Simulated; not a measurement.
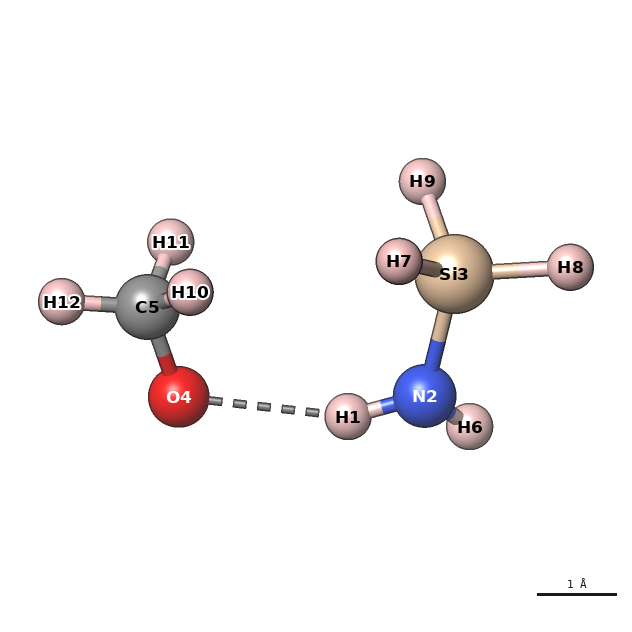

Broken lines mark hydrogen bonds. State: neutral, doublet. Computed geometry: PBE0-D4/def2-TZVP optimisation.

Tabulate the hydrogen bonds (donors O, N, F, S, Cl) with their geometry.

| D–H···A | D–H (Å) | H···A (Å) | angle (°) | kind |
| --- | --- | --- | --- | --- |
| N2–H1···O4 | 1.01 | 2.16 | 158 | intermolecular |

Cost: the PBE0-D4/def2-TZVP run behind this (12 atoms in its input) took 36 s of wall time on 8 threads of AMD EPYC 9R45. The host was shared, and the program was a development build.
